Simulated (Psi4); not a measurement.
## Property calculation of AlH3

System: AlH3.
Method: r2SCANh/6-311G*, RKS, dispersion D4 (Psi4 1.11).

The geometry comes from this level: GFN2-xTB.

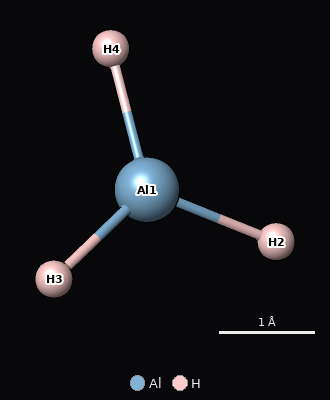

*The input geometry (ball-and-stick view, seen at a tilt; atoms are numbered from 1 in the order of the input). Sticks mark near contacts.*

Key numbers:

- outcome: converged
- total energy: −244.158187 hartree
- dispersion energy: −0.000252 hartree
- basis functions: 35
- HOMO: −8.15 eV
- LUMO: −1.84 eV
- dipole moment: 0.00 D
- hardware: 1 thread of AMD EPYC (Zen 3), 64 GiB of memory available, shared host
- wall time: 8.1 s
- peak memory: 0.4 GiB

Remarks:

Settings chosen away from the usual ones: s_orthogonalization set to symmetric.

Input file (calc.py):
```python
import psi4

psi4.set_memory('1600 MB')
psi4.set_num_threads(1)
psi4.set_output_file('psi4.out', False)

with open('alh3.xyz') as f:
    atoms = ''.join(f.readlines()[2:])
m = psi4.geometry('0 1\n' + atoms + '')

psi4.set_options(dict(scf_type='pk', s_orthogonalization='symmetric'))

energy_value, wavefunction = psi4.energy('r2scanh-d4/6-311G*', molecule=m, return_wfn=True)
psi4.oeprop(wavefunction, 'MULLIKEN_CHARGES', 'MULTIPOLE(3)', 'ESP_AT_NUCLEI', 'WIBERG_LOWDIN_INDICES', 'LOWDIN_CHARGES')
print(f'r2scanh-d4/6-311G* energy: {energy_value:.10f} Eh')
for k, v in sorted(psi4.core.scalar_variables().items()):
    print(f'{k:45s} {v:18.10f}')
```

File alh3.xyz:
```
4
AlH3
Al    -0.000010    -0.000020     0.000020
H      1.552650    -0.030520     0.014610
H     -0.749810     1.359840    -0.019120
H     -0.802830    -1.329300     0.004480
```

Launched with:
```bash
python calc.py
```

Output:
```
Psi4 1.11 release

   => Loading Basis Set <=

    Name: 6-311G*
    Role: ORBITAL
    Keyword: BASIS

   => R2SCANH-D4(BJ,EEQ)ATM: Empirical Dispersion <=

        a1 =       0.494400
        a2 =       5.901900
       alp =      16.000000
        s6 =       1.000000
        s8 =       0.832400
        s9 =       1.000000
        ga =       3.000000
        gc =       2.000000
        wf =       6.000000

         ---------------------------------------------------------
                                   SCF
                              RKS Reference
                        1 Threads,   1525 MiB Core
         ---------------------------------------------------------

  ==> Geometry <==

    Molecular point group: c1
    Full point group: C1

    Geometry (in Angstrom), charge = 0, multiplicity = 1:

       Center              X                  Y                   Z               Mass
    ------------   -----------------  -----------------  -----------------  -----------------
         AL          -0.000001343542    -0.000002687084     0.000003022970    26.981538530000
         H            1.552658656458    -0.030502687084     0.014593022970     1.007825032230
         H           -0.749801343542     1.359857312916    -0.019136977030     1.007825032230
         H           -0.802821343542    -1.329282687084     0.004463022970     1.007825032230

  Running in c1 symmetry.

  Rotational constants: A =      4.62397  B =      4.62344  C =      2.31185 [cm^-1]
  Rotational constants: A = 138623.22916  B = 138607.32477  C =  69307.63830 [MHz]
  Nuclear repulsion =   13.879459646128723

  Charge       = 0
  Multiplicity = 1
  Electrons    = 16
  Nalpha       = 8
  Nbeta        = 8

  ==> Algorithm <==

  SCF Algorithm Type is PK.
  DIIS enabled.
  MOM disabled.
  Fractional occupation disabled.
  Guess Type is SAD.
  Energy threshold   = 1.00e-06
  Density threshold  = 1.00e-06
  Integral threshold = 1.00e-12

  ==> Primary Basis <==

  Basis Set: 6-311G*
    Blend: 6-311G*
    Number of shells: 21
    Number of basis functions: 35
    Number of Cartesian functions: 36
    Spherical Harmonics?: true
    Max angular momentum: 2

  ==> DFT Potential <==

   => LibXC <=

    Version 7.1.2

   => Composite Functional: R2SCANH-D4BJEEQATM <=

    R2SCANh-d4bjeeqatm Hyb-GGA Exchange-Correlation Functional

    Deriv               =              1
    GGA                 =           TRUE
    Meta                =           TRUE

    Exchange Hybrid     =           TRUE
    MP2 Hybrid          =          FALSE

   => Exchange Functionals <=

    0.9000   Re-regularized SCAN exchange by Furness et al

   => Exact (HF) Exchange <=

    0.1000               HF

   => Correlation Functionals <=

    1.0000   Re-regularized SCAN correlation by Furness et al

   => LibXC Density Thresholds  <==

    XC_HYB_MGGA_XC_R2SCANH:  1.00E-15

   => Molecular Quadrature <=

    Radial Scheme          =       TREUTLER
    Pruning Scheme         =           NONE
    Nuclear Scheme         =       TREUTLER

    Blocking Scheme        =         OCTREE
    BS radius alpha        =              1
    Pruning alpha          =              1
    Radial Points          =             75
    Spherical Points       =            302
    Total Points           =          88183
    Total Blocks           =            725
    Max Points             =            255
    Max Functions          =             35
    Weights Tolerance      =       1.00E-15

  ==> Integral Setup <==

  Using in-core PK algorithm.
   Calculation information:
      Number of atoms:                   4
      Number of AO shells:              21
      Number of primitives:             38
      Number of atomic orbitals:        36
      Number of basis functions:        35

      Integral cutoff                 1.00e-12
      Number of threads:                 1

  Performing in-core PK
  Using 397530 doubles for integral storage.
  We computed 26781 shell quartets total.
  Whereas there are 26796 unique shell quartets.

  ==> DiskJK: Disk-Based J/K Matrices <==

    J tasked:                  Yes
    K tasked:                  Yes
    wK tasked:                  No
    Memory [MiB]:              950
    Schwarz Cutoff:          1E-12

  Cached 100.0% of DFT collocation blocks in 0.189 [GiB].

    Using symmetric orthogonalization.
  Minimum eigenvalue in the overlap matrix is 1.9804816436E-02.
  Reciprocal condition number of the overlap matrix is 4.5979739505E-03.

  ==> Pre-Iterations <==

  SCF Guess: Superposition of Atomic Densities via on-the-fly atomic UHF (no occupation information).

   -------------------------
    Irrep   Nso     Nmo
   -------------------------
     A         35      35
   -------------------------
    Total      35      35
   -------------------------

  ==> Iterations <==

                        Total Energy        Delta E     RMS |[F,P]|

   @RKS iter SAD:  -243.73935957379047   -2.43739e+02   0.00000e+00
   @RKS iter   1:  -244.13347366012948   -3.94114e-01   6.70104e-03 DIIS/ADIIS
   @RKS iter   2:  -244.15619229391353   -2.27186e-02   3.12281e-03 DIIS/ADIIS
   @RKS iter   3:  -244.15815559229884   -1.96330e-03   3.17307e-04 DIIS/ADIIS
   @RKS iter   4:  -244.15818712212652   -3.15298e-05   1.50821e-05 DIIS
   @RKS iter   5:  -244.15818732909398   -2.06967e-07   4.98952e-06 DIIS
   @RKS iter   6:  -244.15818735102843   -2.19345e-08   4.74969e-07 DIIS
  Energy and wave function converged.

  ==> Post-Iterations <==

   Electrons on quadrature grid:
      Ntotal   =   16.0000010722 ; deviation = 1.072e-06

    Orbital Energies [Eh]
    ---------------------

    Doubly Occupied:

       1A    -56.015847     2A     -4.142113     3A     -2.665766
       4A     -2.655826     5A     -2.655825     6A     -0.414952
       7A     -0.299456     8A     -0.299453

    Virtual:

       9A     -0.067736    10A      0.053983    11A      0.067831
      12A      0.067840    13A      0.137372    14A      0.137384
      15A      0.138111    16A      0.162831    17A      0.393288
      18A      0.393291    19A      0.409747    20A      0.460981
      21A      0.460991    22A      0.633523    23A      0.699681
      24A      0.699694    25A      0.703194    26A      0.764615
      27A      0.764663    28A      2.486094    29A      2.492834
      30A      2.492881    31A      4.093067    32A      7.950588
      33A      7.992563    34A      7.992577    35A    120.416939

    Final Occupation by Irrep:
              A
    DOCC [     8 ]
    NA   [     8 ]
    NB   [     8 ]

  @RKS Final Energy:  -244.15818735102843

   => Energetics <=

    Nuclear Repulsion Energy =             13.8794596461287227
    One-Electron Energy =                -366.3751885228001015
    Two-Electron Energy =                 126.1428198747096872
    DFT Exchange-Correlation Energy =     -17.8050265365998861
    Empirical Dispersion Energy =          -0.0002518124668731
    VV10 Nonlocal Energy =                  0.0000000000000000
    Total Energy =                       -244.1581873510284311

Computation Completed

Properties will be evaluated at   0.000000,   0.000000,   0.000000 [a0]

Properties computed using the SCF density matrix

 Multipole Moments:

 ------------------------------------------------------------------------------------
     Multipole            Electronic (a.u.)      Nuclear  (a.u.)        Total (a.u.)
 ------------------------------------------------------------------------------------

 L = 1.  Multiply by 2.5417464519 to convert [e a0] to [Debye]
 Dipole X            :         -0.0000634            0.0000350           -0.0000284
 Dipole Y            :         -0.0000889            0.0000699           -0.0000190
 Dipole Z            :          0.0001388           -0.0000787            0.0000602
 Magnitude           :                                                    0.0000692

 ------------------------------------------------------------------------------------

	total time  =          6 seconds =       0.10 minutes

Properties will be evaluated at   0.000000,   0.000000,   0.000000 [a0]
OEProp: No title given, name of density matrix used for the following properties is 'SCF density'

 Multipole Moments:

 ------------------------------------------------------------------------------------
     Multipole            Electronic (a.u.)      Nuclear  (a.u.)        Total (a.u.)
 ------------------------------------------------------------------------------------

 L = 1.  Multiply by 2.5417464519 to convert [e a0] to [Debye]
 Dipole X            :         -0.0000634            0.0000350           -0.0000284
 Dipole Y            :         -0.0000889            0.0000699           -0.0000190
 Dipole Z            :          0.0001388           -0.0000787            0.0000602
 Magnitude           :                                                    0.0000692

 L = 2.  Multiply by 1.3450342976 to convert [e a0^2] to [Debye ang]
 Quadrupole XX       :        -26.4911507           12.9182308          -13.5729199
 Quadrupole XY       :         -0.0009846            0.0006907           -0.0002939
 Quadrupole XZ       :         -0.1654593            0.1193589           -0.0461004
 Quadrupole YY       :        -26.4897622           12.9170228          -13.5727393
 Quadrupole YZ       :          0.1603996           -0.1157072            0.0446925
 Quadrupole ZZ       :         -8.5864069            0.0021394           -8.5842675
 Traceless XX        :         -5.9687108            4.3057665           -1.6629443
 Traceless YY        :         -5.9673222            4.3045585           -1.6627638
 Traceless ZZ        :         11.9360330           -8.6103249            3.3257081

 L = 3.  Multiply by 0.7117614979 to convert [e a0^3] to [Debye ang^2]
 Octupole XXX        :        -23.0481301           18.9229656           -4.1251645
 Octupole XXY        :          1.3624498           -1.1186837            0.2437660
 Octupole XXZ        :         -0.2242477            0.1842146           -0.0400331
 Octupole XYY        :         23.0438576          -18.9201450            4.1237126
 Octupole XYZ        :         -0.1938429            0.1591541           -0.0346889
 Octupole XZZ        :         -0.0006387            0.0002704           -0.0003684
 Octupole YYY        :         -1.3632587            1.1188973           -0.2443615
 Octupole YYZ        :          0.2260513           -0.1855024            0.0405489
 Octupole YZZ        :         -0.0041036            0.0031382           -0.0009654
 Octupole ZZZ        :          0.0005675           -0.0000257            0.0005418

 ------------------------------------------------------------------------------------

 Electrostatic potentials at the nuclear coordinates:
 ---------------------------------------------
   Center     Electrostatic Potential (a.u.)
 ---------------------------------------------
    1 AL           -44.533020610322
    2  H            -1.144663075308
    3  H            -1.144669049517
    4  H            -1.144675240491
 ---------------------------------------------
  Mulliken Charges: (a.u.)
   Center  Symbol    Alpha    Beta     Spin     Total
       1    AL     6.24170  6.24170  0.00000  0.51660
       2     H     0.58610  0.58610  0.00000 -0.17220
       3     H     0.58610  0.58610  0.00000 -0.17220
       4     H     0.58610  0.58610  0.00000 -0.17219

   Total alpha =  8.00000, Total beta =  8.00000, Total charge =  0.00000

  Lowdin Charges: (a.u.)
   Center  Symbol    Alpha    Beta     Spin     Total
       1    AL     6.27450  6.27450  0.00000  0.45100
       2     H     0.57517  0.57517  0.00000 -0.15033
       3     H     0.57517  0.57517  0.00000 -0.15033
       4     H     0.57517  0.57517  0.00000 -0.15034

  Total alpha =  8.00000, Total beta =  8.00000, Total charge =  0.00000

  Wiberg Bond Indices using Orthogonal Lowdin Orbitals:

  Irrep: 1 Size: 4 x 4

                 1                   2                   3                   4

    1     0.00000000000000     0.97977619639087     0.97977957648104     0.97978127900719
    2     0.97977619639087     0.00000000000000     0.01194064995058     0.01194405500522
    3     0.97977957648104     0.01194064995058     0.00000000000000     0.01194195063313
    4     0.97978127900719     0.01194405500522     0.01194195063313     0.00000000000000

  Atomic Valences:

 #  #
 Irrep: 1
      1:    2.939337051879090
      2:    1.003660901346667
      3:    1.003662177064744
      4:    1.003667284645534
```

Standard output:
```
r2scanh-d4/6-311G* energy: -244.1581873510 Eh
CURRENT ENERGY                                   -244.1581873510
CURRENT REFERENCE ENERGY                         -244.1581873510
DD SOLVATION ENERGY                                 0.0000000000
DFT FUNCTIONAL TOTAL ENERGY                      -244.1579355386
DFT TOTAL ENERGY                                 -244.1581873510
DFT VV10 ENERGY                                     0.0000000000
DFT XC ENERGY                                     -17.8050265366
DISPERSION CORRECTION ENERGY                       -0.0002518125
ESP AT CENTER 1                                   -44.5330206103
ESP AT CENTER 2                                    -1.1446630753
ESP AT CENTER 3                                    -1.1446690495
ESP AT CENTER 4                                    -1.1446752405
GRID ELECTRONS ALPHA                                8.0000005361
GRID ELECTRONS BETA                                 8.0000005361
GRID ELECTRONS TOTAL                               16.0000010722
NUCLEAR REPULSION ENERGY                           13.8794596461
ONE-ELECTRON ENERGY                              -366.3751885228
PCM POLARIZATION ENERGY                             0.0000000000
PE ENERGY                                           0.0000000000
R2SCANH-D4(BJ,EEQ)ATM DISPERSION CORRECTION ENERGY      -0.0002518125
SCF ITERATION ENERGY                             -244.1581873510
SCF ITERATIONS                                      6.0000000000
SCF TOTAL ENERGY                                 -244.1581873510
TWO-ELECTRON ENERGY                               126.1428198747
XC GRID RADIAL POINTS                              75.0000000000
XC GRID SPHERICAL POINTS                          302.0000000000
XC GRID TOTAL POINTS                            88183.0000000000
```

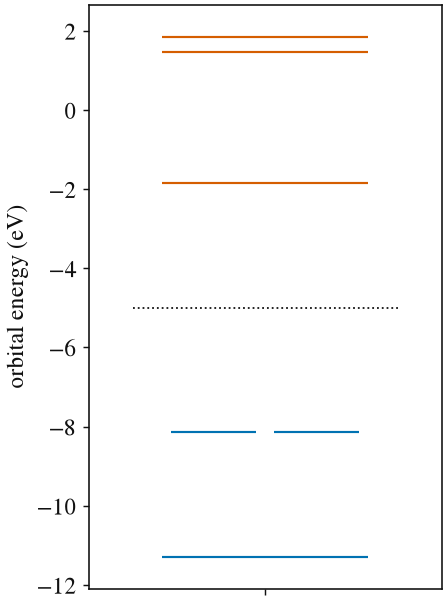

*Orbital energies near the frontier; the dotted line parts filled from empty levels, and levels within 0.02 eV of each other stand side by side.*

Highest filled −8.15 eV, lowest empty −1.84 eV, 6.31 eV apart.

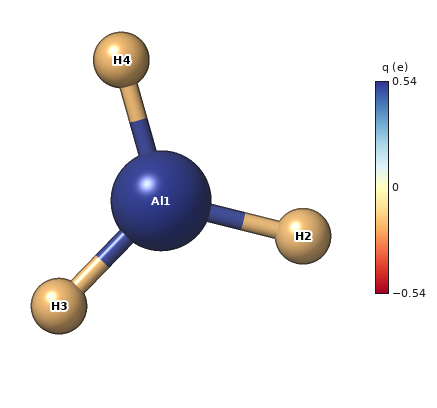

*Mulliken charges, as the colour of each atom (ball-and-stick view, seen on its broad side; atoms are numbered from 1 in the order of the input).*

By element: Al +0.52 and H −0.17 e.
